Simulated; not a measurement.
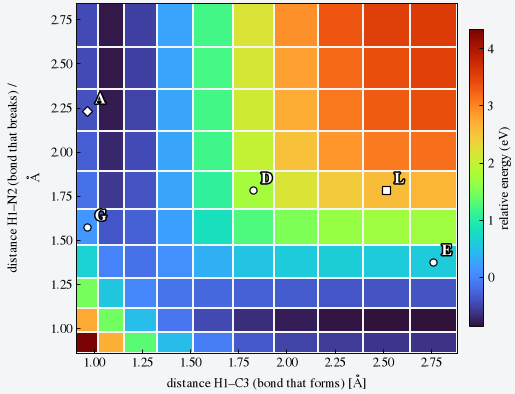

The reacting system CH₅FN (fragments H₃N + CH₂F where the first distance is long, CH₃F + H₂N where the second is long), spin multiplicity 2. The first coordinate is: distance H1–C3 (bond that forms); the second: distance H1–N2 (bond that breaks). Relaxed at each point: all other coordinates. Grid: 10 × 10 points. Points are written as (first, second). All energies are given in eV relative to a guessed transition structure relaxed with its forming and breaking bonds held. Energies and slopes of some neighbouring points disagree (a jump in structure or state, or too coarse a mesh). In part of the range the unrestricted reference is strongly spin-contaminated. All numbers below come from an electronic-structure code, UKS BHLYP-D4/def2-SVP.

Drawn: one coloured cell a grid point, lettered points.

**Rank the lettered points by energy, lowest first.**

A (−0.42 eV), G (0.13 eV), E (0.59 eV), D (1.74 eV), L (2.58 eV).

Run time: the run behind this (8 atoms in its input) took 19 min of wall time on one thread of AMD EPYC 9R45 (Zen 5). The host was shared with other jobs. The program was a development build.
